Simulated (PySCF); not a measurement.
# [PbCl2]2+: forces at shaken geometries

Aim: move all atoms of relaxed [PbCl2]2+ at random and read energies and forces. The structure is generated, not taken from experiment.

Method: PBE0, Pb def2-SVP with ECP60, Cl def2-SVP; scalar-relativistic core potentials, no spin–orbit coupling; program: PySCF 2.14.0.

2 further runs of the same task are left out: 2 for a known fault of the program.

## 1. The system as given

3 atoms, charge 2, spin multiplicity 1.

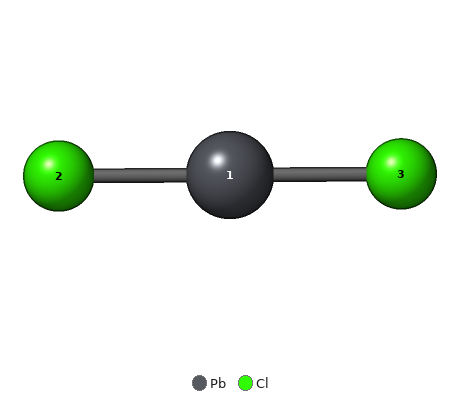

The structure; lead dark grey, chlorine green; atoms are numbered from 1 in the order of the file.

Geometry (Å):

```xyz
3

Pb    0.0000    0.0000    0.4000
Cl    2.3259    0.0000    0.4007
Cl   -2.3259    0.0000    0.4007
```

Formal oxidation states: Pb +4. An earlier session relaxed this geometry at PBE0, Pb def2-SVP with ECP60, Cl def2-SVP (singlet, point group D∞h).

Its energy there is -1111.826133 Eh.

## 2. Atoms moved at random, σ = 0.1 Å

run.py (the lines that set the calculation) reads:

```python
mol = gto.M(atom='''
Pb    -0.09055     0.08159     0.38039
Cl     2.30945    -0.05268     0.29060
Cl    -2.21890    -0.02892     0.53036''',
    basis={'Pb': 'def2-SVP', 'Cl': 'def2-SVP'},
    ecp={'Pb': 'def2-SVP'},
    charge=2, spin=0)
mf = dft.RKS(mol, xc='PBE0')
mf.grids.atom_grid = (50, 194)
mf = mf.density_fit()  # fitting sets: Pb def2-universal-JKFIT, Cl def2-universal-JKFIT
mf.conv_tol = 1e-08; mf.max_cycle = 55
mf.kernel(dm0)  # dm0: the density of the relaxed state
```

Launch:

```bash
$ OMP_NUM_THREADS=2 python run.py
```

Standard output:

```text
init E= -1111.8935013258
  HOMO = -0.786721443830817  LUMO = -0.640070545869463  gap/eV = 3.99057
cycle= 1 E= -1111.80294640193  delta_E= 0.0906  |g|= 0.13  |ddm|= 0.374
  HOMO = -0.750854286732437  LUMO = -0.646092134556454  gap/eV = 2.85072
cycle= 2 E= -1111.78022675914  delta_E= 0.0227  |g|= 0.28  |ddm|= 0.574
  HOMO = -0.787778309179209  LUMO = -0.651858660873224  gap/eV = 3.69856
cycle= 3 E= -1111.80996686508  delta_E= -0.0297  |g|= 0.0221  |ddm|= 0.399
  HOMO = -0.786337893687235  LUMO = -0.650442853172031  gap/eV = 3.69789
cycle= 4 E= -1111.81008628938  delta_E= -0.000119  |g|= 0.00819  |ddm|= 0.0358
  HOMO = -0.787483400990687  LUMO = -0.650510559262919  gap/eV = 3.72722
cycle= 5 E= -1111.81010961953  delta_E= -2.33e-05  |g|= 0.00327  |ddm|= 0.0162
  HOMO = -0.787539042491606  LUMO = -0.650470188984322  gap/eV = 3.72983
cycle= 6 E= -1111.81011332658  delta_E= -3.71e-06  |g|= 0.000667  |ddm|= 0.0058
  HOMO = -0.787511594181981  LUMO = -0.650460243344433  gap/eV = 3.72936
cycle= 7 E= -1111.81011358411  delta_E= -2.58e-07  |g|= 0.000101  |ddm|= 0.00188
  HOMO = -0.787500968574804  LUMO = -0.65045594019071  gap/eV = 3.72919
cycle= 8 E= -1111.81011359277  delta_E= -8.66e-09  |g|= 3.3e-05  |ddm|= 0.000381
  HOMO = -0.787511421705549  LUMO = -0.650462519621968  gap/eV = 3.72929
Extra cycle  E= -1111.81011359354  delta_E= -7.65e-10  |g|= 2.89e-05  |ddm|= 0.00014
converged SCF energy = -1111.81011359354
```

Wall time 0.9 s (2 threads of Arm Neoverse V2, shared host).

Read off: E = -1111.810114 Eh (+0.436 eV from the relaxed state), HOMO -21.43 eV, LUMO -17.70 eV, Mulliken charge on Pb1 +1.39 e, largest force component 5.764 eV/Å. 

```csv
atom,Fx,Fy,Fz (eV/Å)
Pb1,5.764,0.015,-0.319
Cl2,-1.192,0.141,0.022
Cl3,-4.572,-0.156,0.297
```

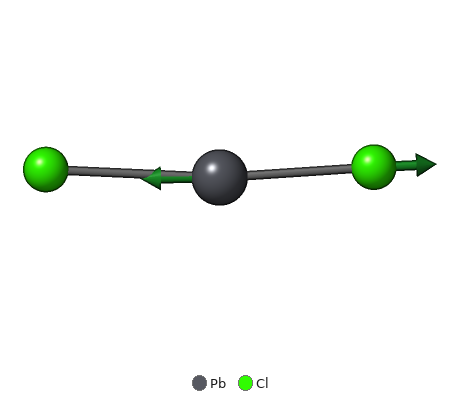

Forces as arrows, the longest for the largest force.

## 3. Atoms moved at random, σ = 0.1 Å

Changes to run.py (the lines that set the calculation) since step 2:

```diff
@@ -1,5 +1,5 @@
 mol = gto.M(atom='''
-Pb    -0.09055     0.08159     0.38039
-Cl     2.30945    -0.05268     0.29060
-Cl    -2.21890    -0.02892     0.53036''',
+Pb    -0.04627    -0.08962     0.43179
+Cl     2.33194     0.03215     0.43088
+Cl    -2.28568     0.05747     0.33867''',
     basis={'Pb': 'def2-SVP', 'Cl': 'def2-SVP'},
```

Launch:

```bash
$ OMP_NUM_THREADS=2 python run.py
```

Standard output:

```text
init E= -1111.83549969448
  HOMO = -0.792315951441932  LUMO = -0.658007296905701  gap/eV = 3.65472
cycle= 1 E= -1111.82085422431  delta_E= 0.0146  |g|= 0.0645  |ddm|= 0.241
  HOMO = -0.771990447128721  LUMO = -0.65706014244337  gap/eV = 3.12741
cycle= 2 E= -1111.81443441112  delta_E= 0.00642  |g|= 0.147  |ddm|= 0.296
  HOMO = -0.78968729522223  LUMO = -0.658823045588072  gap/eV = 3.56100
cycle= 3 E= -1111.82270530618  delta_E= -0.00827  |g|= 0.0109  |ddm|= 0.204
  HOMO = -0.789559938823871  LUMO = -0.658604193483903  gap/eV = 3.56349
cycle= 4 E= -1111.82273885005  delta_E= -3.35e-05  |g|= 0.00356  |ddm|= 0.0171
  HOMO = -0.7901042699235  LUMO = -0.658638189628022  gap/eV = 3.57737
cycle= 5 E= -1111.82274492708  delta_E= -6.08e-06  |g|= 0.00148  |ddm|= 0.00878
  HOMO = -0.790008810247915  LUMO = -0.658590986146507  gap/eV = 3.57606
cycle= 6 E= -1111.82274574389  delta_E= -8.17e-07  |g|= 0.000662  |ddm|= 0.00357
  HOMO = -0.790001031182789  LUMO = -0.658598207363063  gap/eV = 3.57565
cycle= 7 E= -1111.82274594301  delta_E= -1.99e-07  |g|= 5.01e-05  |ddm|= 0.00142
  HOMO = -0.789995780776655  LUMO = -0.658599511127669  gap/eV = 3.57547
cycle= 8 E= -1111.82274594566  delta_E= -2.65e-09  |g|= 1.75e-05  |ddm|= 0.000247
  HOMO = -0.789999424003309  LUMO = -0.658601065985465  gap/eV = 3.57553
Extra cycle  E= -1111.82274594576  delta_E= -9.5e-11  |g|= 1.66e-05  |ddm|= 5.95e-05
converged SCF energy = -1111.82274594576
```

Wall time 0.9 s (2 threads of Arm Neoverse V2, shared host).

Result: E = -1111.822746 Eh (+0.092 eV from the relaxed state), HOMO -21.50 eV, LUMO -17.92 eV, Mulliken charge on Pb1 +1.41 e, largest force component 2.316 eV/Å. 

```csv
atom,Fx,Fy,Fz (eV/Å)
Pb1,2.316,0.098,0.008
Cl2,-0.793,-0.117,0.027
Cl3,-1.523,0.019,-0.035
```

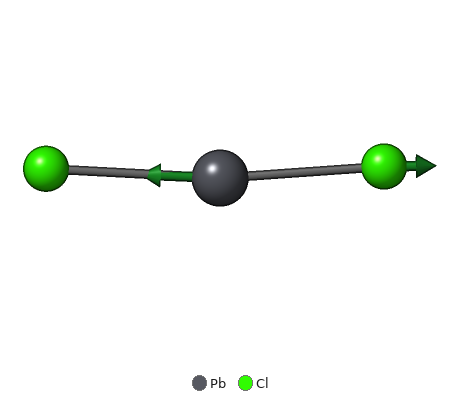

Forces as arrows, the longest for the largest force.

## 4. Atoms moved at random, σ = 0.15 Å

Changes to run.py (the lines that set the calculation) since step 3:

```diff
@@ -1,5 +1,5 @@
 mol = gto.M(atom='''
-Pb    -0.04627    -0.08962     0.43179
-Cl     2.33194     0.03215     0.43088
-Cl    -2.28568     0.05747     0.33867''',
+Pb     0.04152    -0.09359     0.51892
+Cl     2.30362     0.08490     0.43599
+Cl    -2.34514     0.00869     0.24644''',
     basis={'Pb': 'def2-SVP', 'Cl': 'def2-SVP'},
```

Launch:

```bash
$ OMP_NUM_THREADS=2 python run.py
```

Standard output:

```text
init E= -1111.79074965176
  HOMO = -0.800075484458525  LUMO = -0.674180666679561  gap/eV = 3.42577
cycle= 1 E= -1111.8198165641  delta_E= -0.0291  |g|= 0.0763  |ddm|= 0.338
  HOMO = -0.765184777526316  LUMO = -0.660130329834892  gap/eV = 2.85868
cycle= 2 E= -1111.81077609185  delta_E= 0.00904  |g|= 0.174  |ddm|= 0.352
  HOMO = -0.786731601998965  LUMO = -0.66295952947457  gap/eV = 3.36801
cycle= 3 E= -1111.82246723316  delta_E= -0.0117  |g|= 0.0153  |ddm|= 0.245
  HOMO = -0.786957675384854  LUMO = -0.66347614731356  gap/eV = 3.36010
cycle= 4 E= -1111.82253815025  delta_E= -7.09e-05  |g|= 0.00548  |ddm|= 0.0273
  HOMO = -0.787817828492798  LUMO = -0.663615017266522  gap/eV = 3.37973
cycle= 5 E= -1111.82255204265  delta_E= -1.39e-05  |g|= 0.00287  |ddm|= 0.0146
  HOMO = -0.787628990062936  LUMO = -0.663480535878712  gap/eV = 3.37825
cycle= 6 E= -1111.822555728  delta_E= -3.69e-06  |g|= 0.000845  |ddm|= 0.00728
  HOMO = -0.787602662186094  LUMO = -0.663482425160325  gap/eV = 3.37748
cycle= 7 E= -1111.8225561478  delta_E= -4.2e-07  |g|= 9.33e-05  |ddm|= 0.00243
  HOMO = -0.787605552053597  LUMO = -0.663493680392214  gap/eV = 3.37726
cycle= 8 E= -1111.82255616  delta_E= -1.22e-08  |g|= 3.21e-05  |ddm|= 0.000581
  HOMO = -0.787605089291433  LUMO = -0.663492062819209  gap/eV = 3.37729
cycle= 9 E= -1111.8225561609  delta_E= -8.98e-10  |g|= 7.18e-06  |ddm|= 0.000129
  HOMO = -0.787605366329472  LUMO = -0.66349229699518  gap/eV = 3.37729
Extra cycle  E= -1111.82255616097  delta_E= -6.82e-11  |g|= 3.9e-06  |ddm|= 3.85e-05
converged SCF energy = -1111.82255616097
```

It took 0.9 s on 2 threads of Arm Neoverse V2, shared host.

Read off: E = -1111.822556 Eh (+0.097 eV from the relaxed state), HOMO -21.43 eV, LUMO -18.05 eV, Mulliken charge on Pb1 +1.42 e, largest force component 2.037 eV/Å. 

```csv
atom,Fx,Fy,Fz (eV/Å)
Pb1,-2.037,0.111,-0.261
Cl2,1.071,0.004,0.058
Cl3,0.967,-0.116,0.203
```

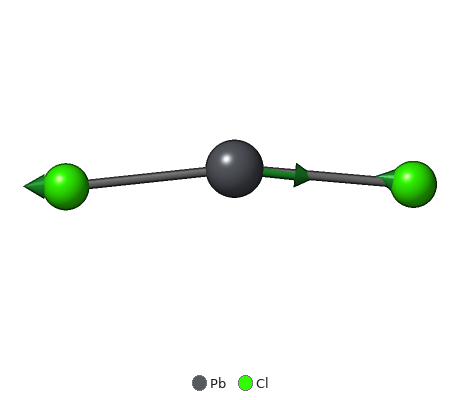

Forces as arrows, the longest for the largest force.

## 5. Results

| σ (Å) | energy rise (eV) | harmonic estimate −½ F·u (eV) | largest force component (eV/Å) |
| --- | --- | --- | --- |
| 0.1 | 0.436 | 0.475 | 5.76 |
| 0.1 | 0.092 | 0.091 | 2.32 |
| 0.15 | 0.097 | 0.099 | 2.04 |

Every displacement raises the energy. For a harmonic well the rise equals −½ F·u; the two differ by at most 9 % here (a move with σ = 0.1 Å), from anharmonicity, the grid and the small forces left at the relaxed point. The bases are small and lack diffuse functions. Spin–orbit coupling is left out.
